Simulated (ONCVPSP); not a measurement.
## Pseudopotential generation, with input and output: Tl

System: thallium (Tl, Z = 81), core [Kr] 4d10 4f14, reference valence 5s2 5p6 5d10 6s2 6p1, valence charge 21.
Method: ONCV potential, LDA (Perdew-Zunger), scalar-relativistic, made with ONCVPSP 4.0.1.

**Input**
```
# ATOM AND REFERENCE CONFIGURATION
# atsym  z   nc   nv     iexc    psfile
  Tl 81.00   10    5        3      upf
#
#   n    l    f
    1    0    2.00
    2    0    2.00
    2    1    6.00
    3    0    2.00
    3    1    6.00
    3    2   10.00
    4    0    2.00
    4    1    6.00
    4    2   10.00
    4    3   14.00
    5    0    2.00
    5    1    6.00
    5    2   10.00
    6    0    2.00
    6    1    1.00
#
# PSEUDOPOTENTIAL AND OPTIMIZATION
# lmax
    3
#
#   l,   rc,      ep,       ncon, nbas, qcut
    0    1.50    0.00    3    7    9.40
    1    1.75    0.00    3    7    6.50
    2    1.50    0.00    4    9    9.90
    3    1.50    0.15    5    9    7.90
#
# LOCAL POTENTIAL
# lloc, lpopt,  rc(5),   dvloc0
    3    5    1.50    0.00
#
# VANDERBILT-KLEINMAN-BYLANDER PROJECTORs
# l, nproj, debl
    0    2    2.20
    1    3    3.30
    2    3    3.40
    3    0    2.90
#
# MODEL CORE CHARGE
# icmod, fcfact, rcfact
    1    0.70    0.00
#
# LOG DERIVATIVE ANALYSIS
# epsh1, epsh2, depsh
   -6.00    5.00    0.04
#
# OUTPUT GRID
# rlmax, drl
    6.00    0.01
#
# TEST CONFIGURATIONS
# ncnf
    4
# nvcnf
#   n    l    f
    5
    5    0    2.00
    5    1    6.00
    5    2   10.00
    6    0    2.00
    6    1    0.00
#
    5
    5    0    2.00
    5    1    6.00
    5    2   10.00
    6    0    1.00
    6    1    0.00
#
    5
    5    0    2.00
    5    1    6.00
    5    2   10.00
    6    0    0.00
    6    1    0.00
#
    5
    5    0    2.00
    5    1    6.00
    5    2   10.00
    6    0    2.00
    6    1    0.50
#
```

Hardware: 1 CPU thread, shared host.

Command:
```bash
oncvpsp.x < Tl.dat > Tl.out
```

**Output (extracts)**
```
ONCVPSP  (Optimized Norm-Conservinng Vanderbilt PSeudopotential)
scalar-relativistic version 4.0.1

#   n    l    f        energy (Ha)
    1    0    2.00    -3.1446749E+03
    2    0    2.00    -5.5994997E+02
    2    1    6.00    -4.8171865E+02
    3    0    2.00    -1.3364232E+02
    3    1    6.00    -1.1113364E+02
    3    2   10.00    -8.7796191E+01
    4    0    2.00    -2.9800680E+01
    4    1    6.00    -2.2421774E+01
    4    2   10.00    -1.3777423E+01
    4    3   14.00    -4.2045085E+00
    5    0    2.00    -4.8251253E+00
    5    1    6.00    -2.8023677E+00
    5    2   10.00    -5.7397946E-01
    6    0    2.00    -3.6136485E-01
    6    1    1.00    -9.4841916E-02

Reference configufation results
  iterations    24
  all-electron total energy (Ha)   -2.02349798D+04

Begin loop to  construct optimized pseudo wave functions
and semi-local pseudopoentials for all angular momenta

Calculating optimized projector #   1

 for l=   0

    Fraction of norm inside rc  0.972234
    Optimizing pswf for qcut=   9.41 a_B^-1,  ecut=  44.28 Ha
    Residual kinetic energy error=  4.95D-07 Ha

    Energy error per electron        Cutoff
         Ha          eV             Ha
         0.01000     0.27211       23.59
         0.00100     0.02721       29.86
         0.00010     0.00272       34.97
         0.00001     0.00027       38.88

Calculating optimized projector #   2

 for l=   0

    Fraction of norm inside rc  0.097955
    Optimizing pswf for qcut=   9.41 a_B^-1,  ecut=  44.28 Ha
    Residual kinetic energy error=  3.12D-07 Ha

    Energy error per electron        Cutoff
         Ha          eV             Ha
         0.01000     0.27211       20.48
         0.00100     0.02721       28.20
         0.00010     0.00272       34.12
         0.00001     0.00027       38.56

   Wellstate for l =  1  n =  8
     eigenvalue =   3.2052
     asymptotic potential =   3.7052
     half-point radius =  3.6064

Calculating optimized projector #   1

 for l=   1

    Fraction of norm inside rc  0.969773
    Optimizing pswf for qcut=   6.50 a_B^-1,  ecut=  21.13 Ha
    Residual kinetic energy error=  1.50D-05 Ha

    Energy error per electron        Cutoff
         Ha          eV             Ha
         0.01000     0.27211       13.56
         0.00100     0.02721       16.65
         0.00010     0.00272       19.20
         0.00001     0.00027       23.92

Calculating optimized projector #   2

 for l=   1

    Fraction of norm inside rc  0.045098
    Optimizing pswf for qcut=   6.50 a_B^-1,  ecut=  21.13 Ha
    Residual kinetic energy error=  1.89D-06 Ha

    Energy error per electron        Cutoff
         Ha          eV             Ha
         0.01000     0.27211        9.90
         0.00100     0.02721       13.72
         0.00010     0.00272       16.78
         0.00001     0.00027       19.36

Calculating optimized projector #   3

 for l=   1

    Fraction of norm inside rc  0.108053
    Optimizing pswf for qcut=   6.50 a_B^-1,  ecut=  21.13 Ha
    Residual kinetic energy error=  4.05D-05 Ha

    Energy error per electron        Cutoff
         Ha          eV             Ha
         0.01000     0.27211       12.92
         0.00100     0.02721       16.30
         0.00010     0.00272       19.60
         0.00001     0.00027       41.05

   Wellstate for l =  2  n =  7
     eigenvalue =   2.8260
     asymptotic potential =   3.3260
     half-point radius =  3.1773

   Wellstate for l =  2  n =  8
     eigenvalue =   6.2260
     asymptotic potential =   6.7260
     half-point radius =  2.9307

Calculating optimized projector #   1

 for l=   2

    Fraction of norm inside rc  0.645970
    Optimizing pswf for qcut=   9.91 a_B^-1,  ecut=  49.14 Ha
    Residual kinetic energy error=  9.35D-08 Ha

    Energy error per electron        Cutoff
         Ha          eV             Ha
         0.01000     0.27211       18.87
         0.00100     0.02721       23.89
         0.00010     0.00272       27.98
         0.00001     0.00027       31.20

Calculating optimized projector #   2

 for l=   2

    Fraction of norm inside rc  0.078651
    Optimizing pswf for qcut=   9.91 a_B^-1,  ecut=  49.14 Ha
    Residual kinetic energy error=  5.75D-07 Ha

    Energy error per electron        Cutoff
         Ha          eV             Ha
         0.01000     0.27211       18.64
         0.00100     0.02721       23.69
         0.00010     0.00272       27.72
         0.00001     0.00027       37.44

Calculating optimized projector #   3

 for l=   2

    Fraction of norm inside rc  0.083145
    Optimizing pswf for qcut=   9.91 a_B^-1,  ecut=  49.14 Ha
    Residual kinetic energy error=  3.34D-06 Ha

    Energy error per electron        Cutoff
         Ha          eV             Ha
         0.01000     0.27211       21.07
         0.00100     0.02721       26.46
         0.00010     0.00272       31.35
         0.00001     0.00027       45.79

   Wellstate for l =  3  n =  5
     eigenvalue =   0.1500
     asymptotic potential =   0.6500
     half-point radius = 16.8815

Calculating optimized projector #   1

 for l=   3

    Fraction of norm inside rc  0.000161
    Optimizing pswf for qcut=   7.90 a_B^-1,  ecut=  31.23 Ha
    Residual kinetic energy error=  6.62D-07 Ha

    Energy error per electron        Cutoff
         Ha          eV             Ha
         0.01000     0.27211        0.40
         0.00100     0.02721        1.56
         0.00010     0.00272        7.68
         0.00001     0.00027       18.70

Construct Vanderbilt / Kleinmman-Bylander projectors

B matrix Hermiticity error, ll=   0
   1   2    9.8232E-04

  Orthonormal projector coefficients  2.3289E+01 -8.1784E+00

B matrix Hermiticity error, ll=   1
   1   2    3.1402E-04
   1   3    9.6463E-04
   2   3   -1.5208E-04

  Orthonormal projector coefficients  1.6034E+01  2.2691E+00 -1.1705E+00

B matrix Hermiticity error, ll=   2
   1   2   -5.2202E-04
   1   3    8.7478E-04
   2   3    2.9595E-04

  Orthonormal projector coefficients  7.8375E+00  2.0445E+00 -5.8948E-01

Model core correction analysis
  based on d2Exc/dn_idn_j

d2excae - all-electron derivatives

   -2.739197D-02   -2.406750D-02   -1.425119D-02   -1.985247D-03
   -7.774337D-04
   -2.406736D-02   -2.347435D-02   -1.638127D-02   -2.411298D-03
   -7.413182D-04
   -1.425067D-02   -1.638091D-02   -1.505473D-02   -3.371099D-03
   -6.924292D-04
   -1.984893D-03   -2.411108D-03   -3.371338D-03   -1.803245D-03
   -3.398488D-04
   -7.773625D-04   -7.412500D-04   -6.923780D-04   -3.397848D-04
   -7.838477D-05

d2excps - pseudofunction derivatives with no core correction

   -4.561967D-02   -3.600355D-02   -1.852045D-02   -3.727810D-03
   -1.378198D-03
   -3.600434D-02   -3.158788D-02   -1.967627D-02   -3.521877D-03
   -1.139347D-03
   -1.852092D-02   -1.967665D-02   -1.701421D-02   -3.690886D-03
   -8.178545D-04
   -3.728054D-03   -3.521930D-03   -3.690512D-03   -1.984887D-03
   -3.986989D-04
   -1.378278D-03   -1.139372D-03   -8.177914D-04   -3.987029D-04
   -9.908417D-05

rms 2nd derivative error    5.495150E-03

Polynomial model core charge

d2excps - pseudofunction derivatives with core correction

   -2.449593D-02   -2.234891D-02   -1.412439D-02   -1.827805D-03
   -7.044655D-04
   -2.234875D-02   -2.212393D-02   -1.627255D-02   -2.363532D-03
   -6.966054D-04
   -1.412384D-02   -1.627216D-02   -1.548069D-02   -3.362907D-03
   -6.786645D-04
   -1.827444D-03   -2.363340D-03   -3.363146D-03   -1.791934D-03
   -3.365074D-04
   -7.043906D-04   -6.965356D-04   -6.786134D-04   -3.364436D-04
   -7.668352D-05

rms 2nd derivative error    8.105432E-04

Pseudoatom total energy -175.304115

Diagnostic tests using Vanderbilt-Kleinman-Bylander pseudopotentials
  1 or more projectors used as specified by nproj input data

   l    rcore       rmatch      e in        delta e   norm test  slope test

   0   1.5000268   1.5455709  -4.8251253  -0.0000037   1.0006227   1.0005950
   0   1.5000268   1.5455709  -0.3613649   0.0000093   1.0000267   1.0000064

   1   1.7524536   1.8056618  -2.8023677  -0.0000083   1.0002612   1.0002492
   1   1.7524536   1.8056618  -0.0948419   0.0000066   1.0000759   1.0000308
   1   1.7524536   1.8056618   3.2051581   0.0000681   1.0003775   1.0003775

   2   1.5000268   1.5455709  -0.5739795  -0.0000067   1.0001590   1.0001739
   2   1.5000268   1.5455709   2.8260205   0.0000676   1.0004986   1.0004986
   2   1.5000268   1.5455709   6.2260205   0.0003379   1.0005582   1.0005582

   3   1.5000268   1.5455709   0.1500000   0.0000189   1.0000024   1.0000024

 Testing for bound ghosts
   n   l    E NL Schr. Eq   E Basis Diag.   E Cutoff

   1   0       -4.825129       -4.709091     84.99
   2   0       -0.361356       -0.310951     84.99

   2   1       -2.802376       -2.780819     99.43
   3   1       -0.094835       -0.022940     99.43

   3   2       -0.573986       -0.572353    246.33

 Testing for highly-localized positive-energy ghosts
       l    <radius>/rc     E Basis Diag.   E Cutoff

Test configuration 0

   n   l     f        eae           eps        diff
   1   0  2.0000-3144.67494571
   2   0  2.0000 -559.94997414
   2   1  6.0000 -481.71864736
   3   0  2.0000 -133.64232200
   3   1  6.0000 -111.13363671
   3   2 10.0000  -87.79619124
   4   0  2.0000  -29.80067998
   4   1  6.0000  -22.42177446
   4   2 10.0000  -13.77742259
   4   3 14.0000   -4.20450851
   5   0  2.0000   -4.82512529   -4.82512900   -3.71D-06
   5   1  6.0000   -2.80236773   -2.80237605   -8.32D-06
   5   2 10.0000   -0.57397946   -0.57398616   -6.70D-06
   6   0  2.0000   -0.36136485   -0.36135555    9.30D-06
   6   1  1.0000   -0.09484192   -0.09483533    6.59D-06

    Total energies and differences
      AE_ref= -2.02349798D+04  AE_tst= -2.02349798D+04  dif=  0.00D+00
      PS_ref= -1.75304115D+02  PS_tst= -1.75304115D+02  dif=  0.00D+00
      PSP excitation error=  0.00D+00

Test configuration 1

   n   l     f        eae           eps        diff
   1   0  2.0000-3144.94707235
   2   0  2.0000 -560.22109389
   2   1  6.0000 -481.98985717
   3   0  2.0000 -133.91336728
   3   1  6.0000 -111.40469352
   3   2 10.0000  -88.06718049
   4   0  2.0000  -30.07172641
   4   1  6.0000  -22.69282266
   4   2 10.0000  -14.04845064
   4   3 14.0000   -4.47553582
   5   0  2.0000   -5.09629371   -5.09661723   -3.24D-04
   5   1  6.0000   -3.07382845   -3.07400228   -1.74D-04
   5   2 10.0000   -0.84438301   -0.84438350   -4.87D-07
   6   0  2.0000   -0.61340701   -0.61340732   -3.16D-07

    Total energies and differences
      AE_ref= -2.02349798D+04  AE_tst= -2.02347811D+04  dif=  1.99D-01
      PS_ref= -1.75304115D+02  PS_tst= -1.75105236D+02  dif=  1.99D-01
      PSP excitation error= -8.71D-05

Test configuration 2

   n   l     f        eae           eps        diff
   1   0  2.0000-3145.34233425
   2   0  2.0000 -560.61300682
   2   1  6.0000 -482.38185872
   3   0  2.0000 -134.30555560
   3   1  6.0000 -111.79688352
   3   2 10.0000  -88.45913226
   4   0  2.0000  -30.46401504
   4   1  6.0000  -23.08507290
   4   2 10.0000  -14.44057956
   4   3 14.0000   -4.86759973
   5   0  2.0000   -5.48777048   -5.48947398   -1.70D-03
   5   1  6.0000   -3.46514475   -3.46590422   -7.59D-04
   5   2 10.0000   -1.22799274   -1.22791579    7.70D-05
   6   0  1.0000   -0.94901186   -0.94917099   -1.59D-04

    Total energies and differences
      AE_ref= -2.02349798D+04  AE_tst= -2.02340020D+04  dif=  9.78D-01
      PS_ref= -1.75304115D+02  PS_tst= -1.74325841D+02  dif=  9.78D-01
      PSP excitation error= -4.25D-04

Test configuration 3

psatom: WARNING lschvkbb convergence error n,l,iter=   3   1   4
ea(ii),et,emin,emax -1.025143E-01 -1.127658E-01 -1.127658E-01 -1.127658E-01
run_config: WARNING for fully non-local PS atom, stg. 1
 WARNING no output for configuration 4

Test configuration 4

   n   l     f        eae           eps        diff
   1   0  2.0000-3144.80245409
   2   0  2.0000 -560.07711192
   2   1  6.0000 -481.84581938
   3   0  2.0000 -133.76944113
   3   1  6.0000 -111.26076041
   3   2 10.0000  -87.92328825
   4   0  2.0000  -29.92780921
   4   1  6.0000  -22.54890587
   4   2 10.0000  -13.90454808
   4   3 14.0000   -4.33163722
   5   0  2.0000   -4.95235170   -4.95246673   -1.15D-04
   5   1  6.0000   -2.92973427   -2.92979969   -6.54D-05
   5   2 10.0000   -0.70102137   -0.70102491   -3.54D-06
   6   0  2.0000   -0.48089425   -0.48088623    8.02D-06
   6   1  0.5000   -0.19703544   -0.19702703    8.41D-06

    Total energies and differences
      AE_ref= -2.02349798D+04  AE_tst= -2.02349075D+04  dif=  7.24D-02
      PS_ref= -1.75304115D+02  PS_tst= -1.75231725D+02  dif=  7.24D-02
      PSP excitation error= -3.06D-05
```

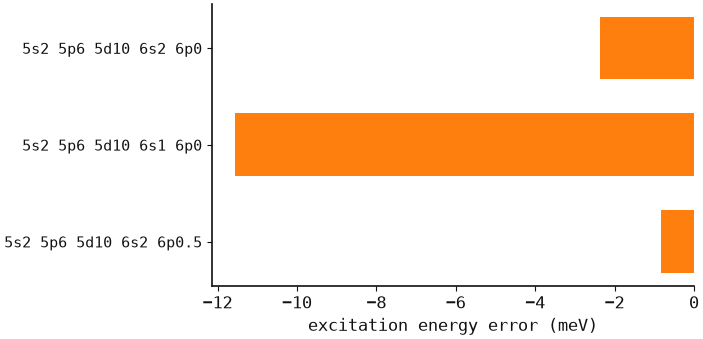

Figure 1. Errors, all-electron minus pseudo, of the energies of valence configurations relative to the unpolarised reference 5s2 5p6 5d10 6s2 6p1. Not all tests gave a result: 1 of 4 tests not solved.

- Worst configuration: 5s2 5p6 5d10 6s1 6p0 (charge +2): the error is -12 meV on an all-electron energy of +26.61 eV relative to the reference, or 0.043 %.
- Errors in meV: 5s2 5p6 5d10 6s2 6p0: -2.4; 5s2 5p6 5d10 6s1 6p0: -12; 5s2 5p6 5d10 6s2 6p0.5: -0.8.

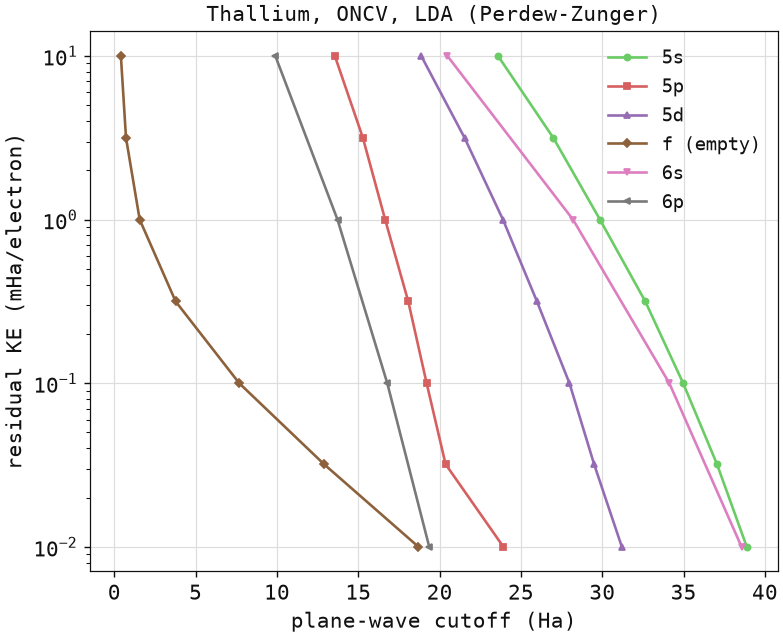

Figure 2. Residual kinetic energy of the pseudo-waves (the first of each channel, and further valence shells) beyond the plane-wave cutoff, as the generator prints it.

- Cutoffs for 1 mHa per electron: 5s: 30 Ha; 6s: 28 Ha; 5d: 24 Ha; 5p: 17 Ha; 6p: 14 Ha; f (empty): 1.6 Ha.
- Cutoffs for the occupied states: 30 Ha for 1 mHa and 35 Ha for 0.1 mHa per electron. The first is set by 5s.

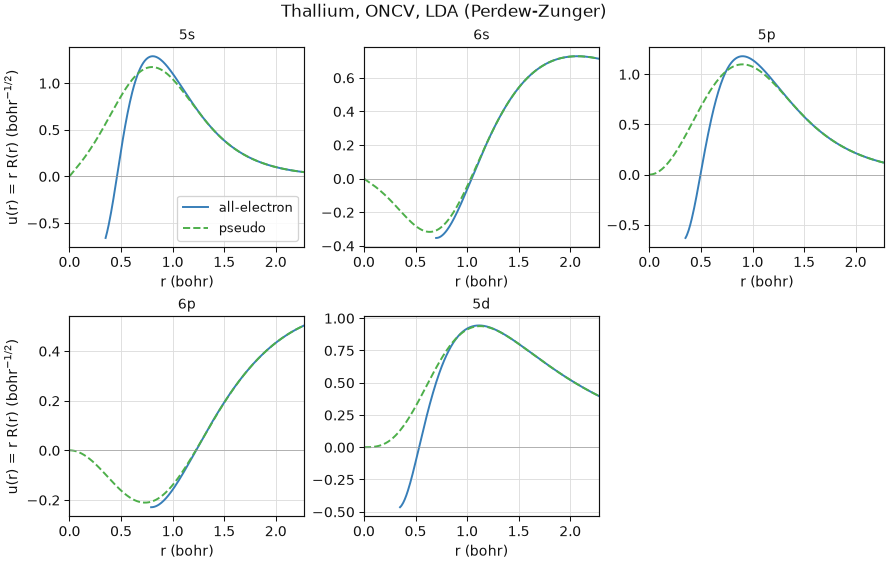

Figure 3. Pseudo-waves (dashed) against the all-electron radial functions (solid). The innermost oscillations of some all-electron curves aren't drawn. Reference configuration 5s2 5p6 5d10 6s2 6p1.

- Matching radii: 5s at 1.50 bohr; 6s at 1.50 bohr; 5p at 1.75 bohr; 6p at 1.75 bohr; 5d at 1.50 bohr. The curves merge smoothly, so the plot gives these only roughly.
- Nodes of the pseudo-waves: 5s has no node; 6s has a node at about 1.0 bohr; 5p has no node; 6p has a node at about 1.2 bohr; 5d has no node. A node in 6s and 6p is expected, since a lower shell of the same l is also in the valence and the two must stay orthogonal.

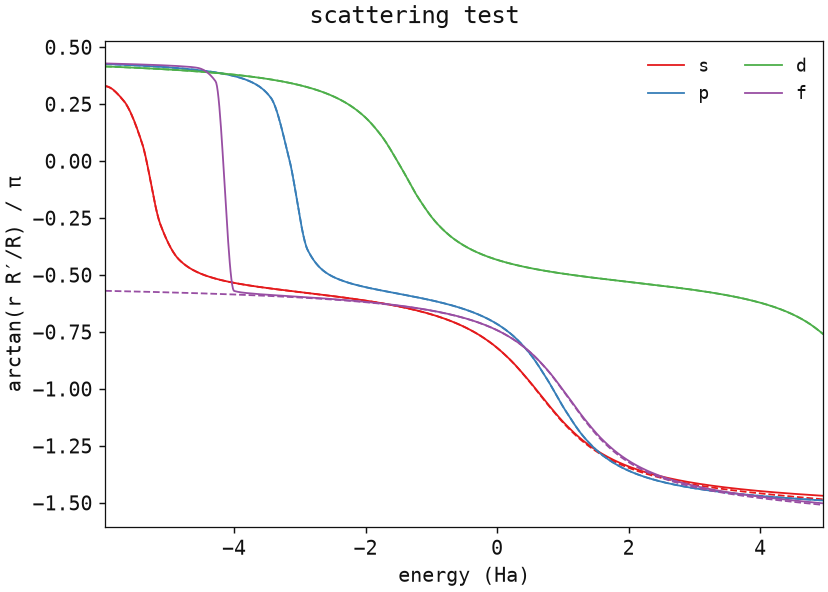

Figure 4. Unwrapped phase arctan(r R′/R) in units of π against energy, all-electron (solid) and pseudo (dashed); the pseudo phase is matched to the all-electron one at the reference energy. Here R(r) is the radial function. A near-vertical step is a level narrower than the spacing of the points behind the curves.

- First channel to depart above its reference energy: the s channel: its phase error passes 0.05 rad 5.3 Ha above its reference energy, while p stays within 0.05 rad to the top of the range.
- Range over which the phases agree within 0.05 rad: s: up to about 5.0 Ha; p: over the whole range drawn; d: over the whole range drawn; f: from about -4.0 Ha upwards.
- Ghost states: Going away from the reference energies, the phases part by more than π/2 in: f at about -4.2 Ha (below its reference energy, pseudo phase lower, at the 4f core level, which only the all-electron atom has). Such a step is either a state that only one of the two atoms has or an ordinary level shifted in energy. The separate test gives: no bound ghost flagged; no localised positive-energy state flagged.

**Summary**

- outcome: generated
- cutoffs needed: 30 Ha and 35 Ha (the cutoffs at which the residual kinetic energy of the hardest occupied pseudo-wave falls to 1 and 0.1 mHa per electron)
- ghost test: no bound ghost flagged; no localised positive-energy state flagged
- configuration tests: 1 of 4 tests not solved
- rms error of d²Exc/dni dnj: 5.50 mHa without and 0.81 mHa with the model core
- largest excitation error among the tests solved: -12 meV (all-electron minus pseudo) for 5s2 5p6 5d10 6s1 6p0
- range over which the phases arctan(r R′/R) at the test radius agree within 0.05 rad (a looser test near the poles than one of phase shifts): s: up to about 5.0 Ha; p: over the whole range computed; d: over the whole range computed; f: from about -4.0 Ha upwards
- wall time: 4.5 s

**Remarks**

Warnings of the program, in the generation or the tests: psatom: WARNING lschvkbb convergence error n,l,iter= 3 1 4.
